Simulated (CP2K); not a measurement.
**PM6 run of CH5BN2 (SMILES B1NCN1)**

Aim: the vertical singlet–triplet gap of CH5BN2 at PM6, from 2 runs. 

The calculation is run with CP2K 2026.2.

2 further runs of the same task are left out: 1 that didn't finish, 1 set aside as unsound or not needed.

## (1) Starting point

The species is CH5BN2 (9 atoms), meant as a singlet with charge 0. As SMILES, `B1NCN1`. The coordinates come from a PBE0-D4/def2-TZVP relaxation.

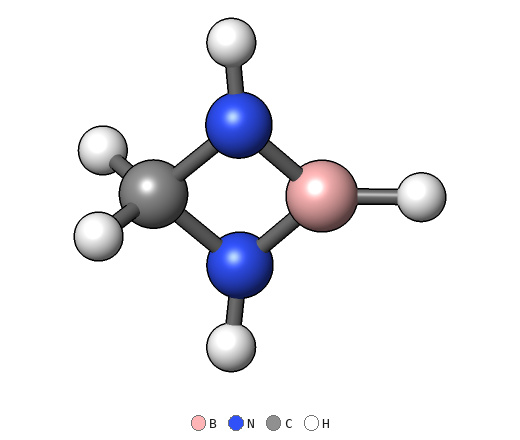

The structure, seen from a chosen angle (boron pink, nitrogen blue, carbon grey, hydrogen white).

## (2) Energy and gradient at PM6

molecule.xyz reads:

```xyz
9

B     -0.538100     0.903800    -0.424200
N      0.763900     0.350100    -0.630900
C      0.430100    -0.702400     0.322000
N     -0.891500    -0.116200     0.513500
H     -1.109600     1.851900    -0.864600
H      1.686500     0.722000    -0.761500
H      0.420000    -1.707100    -0.117100
H      1.046900    -0.704100     1.228600
H     -1.719800    -0.644400     0.717000
```

job.inp reads:

```
&GLOBAL
 PROJECT_NAME job
 RUN_TYPE ENERGY_FORCE
 PRINT_LEVEL MEDIUM
&END GLOBAL
&FORCE_EVAL
 METHOD QS
 &DFT
  CHARGE 0
  MULTIPLICITY 1
  &QS
   METHOD PM6
   EPS_DEFAULT 1.0E-10
   &SE
    &COULOMB
     CUTOFF [angstrom] 50
     RC_RANGE [angstrom] 0
    &END COULOMB
    &EXCHANGE
     CUTOFF [angstrom] 50
     RC_RANGE [angstrom] 0
    &END EXCHANGE
   &END SE
  &END QS
  &POISSON
   PERIODIC NONE
   POISSON_SOLVER ANALYTIC
  &END POISSON
  &SCF
   SCF_GUESS ATOMIC
   EPS_SCF 1.0E-06
   MAX_SCF 150
   &DIAGONALIZATION
    ALGORITHM STANDARD
   &END DIAGONALIZATION
   &MIXING
    METHOD DIRECT_P_MIXING
    ALPHA 0.4
   &END MIXING
  &END SCF
  &PRINT
   &MOMENTS
    PERIODIC F
    REFERENCE COM
    MAX_MOMENT 1
   &END MOMENTS
   &MO ON
    ENERGIES T
    OCCUPATION_NUMBERS T
    NDIGITS 6
    &EACH
     QS_SCF 0
    &END EACH
    ADD_LAST NUMERIC
   &END MO
   &HIRSHFELD OFF
   &END HIRSHFELD
  &END PRINT
 &END DFT
 &SUBSYS
  &CELL
   ABC [angstrom] 11.4 11.6 10.1
   PERIODIC NONE
  &END CELL
  &TOPOLOGY
   COORD_FILE_NAME molecule.xyz
   COORD_FILE_FORMAT XYZ
   &CENTER_COORDINATES
   &END CENTER_COORDINATES
  &END TOPOLOGY
 &END SUBSYS
 &PRINT
  &FORCES ON
  &END FORCES
 &END PRINT
&END FORCE_EVAL
```

Launch:

```console
$ OMP_NUM_THREADS=1 cp2k.psmp job.inp > job.out
```

Standard output:

```text
CP2K| version string:                                       CP2K version 2026.2
[...]
 GLOBAL| Method name                                                        CP2K
[...]
 GLOBAL| Run type                                                   ENERGY_FORCE
[...]
                             - Atoms:                                          9
[...]
                             - Spherical basis functions:                     21
[...]
 Number of electrons:                                                         22
[...]
     1 P_Mix/Diag. 0.40E+00    0.0     0.73544386       -15.8796238509 -1.59E+01
[...]
    17 DIIS/Diag.  0.74E-07    0.0     0.00000015       -22.2423303370 -2.37E-12
  *** SCF run converged in    17 steps ***
  Core-core repulsion energy [eV]:                           1386.87006842596588
  Core Hamiltonian energy [eV]:                              -962.40251420200514
  Two-electron integral energy [eV]:                        -2059.42428577671762
  Electronic energy [eV]:                                   -1992.11465709036406
  Total energy [eV]:                                         -605.24458866439818
  Atomic reference energy [eV]:                               605.26801134738616
  Heat of formation [kcal/mol]:                                 0.54013994419223
[...]
 SE_DIPOLE| Moment [Debye]         -0.81199095       1.34690242      -0.62645964
 SE_DIPOLE| Derivative [a.u.]       0.00000000       0.00000000       0.00000000
 ENERGY| Total FORCE_EVAL ( QS ) energy [hartree]            -22.242330336998741
 FORCES| Atomic forces [hartree/bohr]
 FORCES|   Atom     x               y               z               |f|
 FORCES|      1 -2.39860971E-02  3.97689129E-02 -1.84628347E-02   4.99777506E-02
 FORCES|      2  3.52018408E-02  1.43305420E-02 -2.99295495E-02   4.83767709E-02
 FORCES|      3  1.95303308E-02 -3.23488229E-02  1.50069102E-02   4.06581790E-02
 FORCES|      4 -4.05964051E-02 -5.37359714E-03  2.57922596E-02   4.83961188E-02
 FORCES|      5  3.57604174E-03 -5.93604097E-03  2.75647018E-03   7.45806844E-03
 FORCES|      6 -4.97392997E-03  1.06816122E-04  1.19927134E-03   5.11758154E-03
 FORCES|      7  2.84956918E-03 -1.03848189E-02 -2.83923348E-03   1.11366851E-02
 FORCES|      8  5.37485663E-03 -3.26442864E-03  9.17232820E-03   1.11210244E-02
 FORCES|      9  3.02379304E-03  3.10143757E-03 -2.69562181E-03   5.10182480E-03
 FORCES| Sum     7.21644966E-16 -2.35922393E-16 -2.77555756E-16
 FORCES| Total atomic force                                       8.08373695E-16
[...]
```

Run time: 0.46 s. Hardware: 1 thread of Arm Neoverse N1, shared host; peak memory 0.13 GiB.

## (3) The triplet at the same level

molecule.xyz is that of step 2.

molecule.inp reads:

```
&GLOBAL
  PROJECT_NAME molecule
  RUN_TYPE ENERGY_FORCE
  PRINT_LEVEL MEDIUM
&END GLOBAL

&FORCE_EVAL
  METHOD QUICKSTEP
  &DFT
    MULTIPLICITY 3
    LSD T
    &QS
      METHOD PM6
      EPS_DEFAULT 1.0E-10
      &SE
        &COULOMB
          CUTOFF [angstrom] 50
          RC_RANGE [angstrom] 0
        &END COULOMB
        &EXCHANGE
          CUTOFF [angstrom] 50
          RC_RANGE [angstrom] 0
        &END EXCHANGE
      &END SE
    &END QS
    &POISSON
      PERIODIC NONE
      POISSON_SOLVER ANALYTIC
    &END POISSON
    &SCF
      SCF_GUESS ATOMIC
      EPS_SCF 1.0E-06
      MAX_SCF 150
      ADDED_MOS 4
      &DIAGONALIZATION
        ALGORITHM STANDARD
      &END DIAGONALIZATION
      &MIXING
        METHOD DIRECT_P_MIXING
        ALPHA 0.4
      &END MIXING
    &END SCF
    &PRINT
      &MOMENTS
        PERIODIC F
        REFERENCE COM
        MAX_MOMENT 1
      &END MOMENTS
      &MO ON
        ENERGIES T
        OCCUPATION_NUMBERS T
        NDIGITS 6
        &EACH
          QS_SCF 0
        &END EACH
        ADD_LAST NUMERIC
      &END MO
      &HIRSHFELD OFF
      &END HIRSHFELD
    &END PRINT
  &END DFT
  &SUBSYS
    &CELL
      ABC 11.4 11.6 10.1
      PERIODIC NONE
    &END CELL
    &TOPOLOGY
      COORD_FILE_NAME molecule.xyz
      COORD_FILE_FORMAT XYZ
      &CENTER_COORDINATES
      &END CENTER_COORDINATES
    &END TOPOLOGY
  &END SUBSYS
  &PRINT
    &FORCES ON
    &END FORCES
  &END PRINT
&END FORCE_EVAL
```

Launch:

```console
$ OMP_NUM_THREADS=1 cp2k.psmp molecule.inp > molecule.out
```

Standard output:

```text
CP2K| version string:                                       CP2K version 2026.2
[...]
 GLOBAL| Method name                                                        CP2K
[...]
 GLOBAL| Run type                                                   ENERGY_FORCE
[...]
                             - Atoms:                                          9
[...]
                             - Spherical basis functions:                     21
[...]
 Number of electrons:                                                         12
[...]
     1 P_Mix/Diag. 0.40E+00    0.0     0.45642866       -15.8796238509 -1.59E+01
[...]
   105 DIIS/Diag.  0.77E-06    0.0     0.00000091       -22.0390043066 -4.76E-11
  *** SCF run converged in   105 steps ***
  Core-core repulsion energy [eV]:                           1386.87006842596588
  Core Hamiltonian energy [eV]:                              -949.42960767503496
  Two-electron integral energy [eV]:                        -2074.30453351090910
  Electronic energy [eV]:                                   -1986.58187443048951
  Total energy [eV]:                                         -599.71180600452385
  Atomic reference energy [eV]:                               605.26801134738616
  Heat of formation [kcal/mol]:                               128.12914922457944
[...]
 SE_DIPOLE| Moment [Debye]         -1.51163445       2.50365967      -1.16272928
 SE_DIPOLE| Derivative [a.u.]       0.00000000       0.00000000       0.00000000
 ENERGY| Total FORCE_EVAL ( QS ) energy [hartree]            -22.039004306680560
 FORCES| Atomic forces [hartree/bohr]
 FORCES|   Atom     x               y               z               |f|
 FORCES|      1 -5.50749675E-02  9.12447308E-02 -4.23658312E-02   1.14689653E-01
 FORCES|      2  8.22389357E-02 -2.06572168E-02 -3.53523718E-02   9.18681301E-02
 FORCES|      3 -2.63180190E-03  4.42818001E-03 -2.07782817E-03   5.55450532E-03
 FORCES|      4 -4.11842620E-02 -4.73772631E-02  6.69710680E-02   9.17925512E-02
 FORCES|      5  3.10860149E-04 -4.97136674E-04  2.31389919E-04   6.30333403E-04
 FORCES|      6  8.31093136E-03  1.27636878E-03  4.29413420E-03   9.44141334E-03
 FORCES|      7  9.33482889E-04 -1.52151298E-02 -1.74045942E-04   1.52447321E-02
 FORCES|      8  1.10495920E-02 -4.65631395E-03  9.39190523E-03   1.52309759E-02
 FORCES|      9 -3.95277065E-03 -8.54621928E-03 -9.18420279E-04   9.46074816E-03
 FORCES| Sum     4.30211422E-16 -5.82867088E-16  4.44089210E-16
 FORCES| Total atomic force                                       8.49724153E-16
[...]
```

It took 0.79 s on 1 thread of Arm Neoverse N1, shared host; peak memory 0.13 GiB.

## (4) Results

At PM6:

| quantity | value |
| --- | --- |
| singlet: total energy | -22.24233 Eh |
| singlet: dipole moment | 1.69 D |
| singlet: HOMO energy | -9.48 eV |
| singlet: heat of formation at this unrelaxed shape | 0.5 kcal/mol |
| singlet: largest force on an atom | 2.570 eV/Å |
| triplet: total energy | -22.03900 Eh |
| triplet: dipole moment | 3.15 D |
| triplet: HOMO energy (highest over α and β) | -4.62 eV |
| triplet: LUMO energy (lowest over α and β) | -2.87 eV |
| triplet: heat of formation at this unrelaxed shape | 128.1 kcal/mol |
| triplet: largest force on an atom | 5.898 eV/Å |
| vertical energy of the triplet above the singlet | 5.533 eV |

In words: At this shape the triplet lies 5.53 eV (128 kcal/mol) above the singlet. The largest force (singlet) is 2.57 eV/Å: the shape isn't a stationary point for this species at this level.
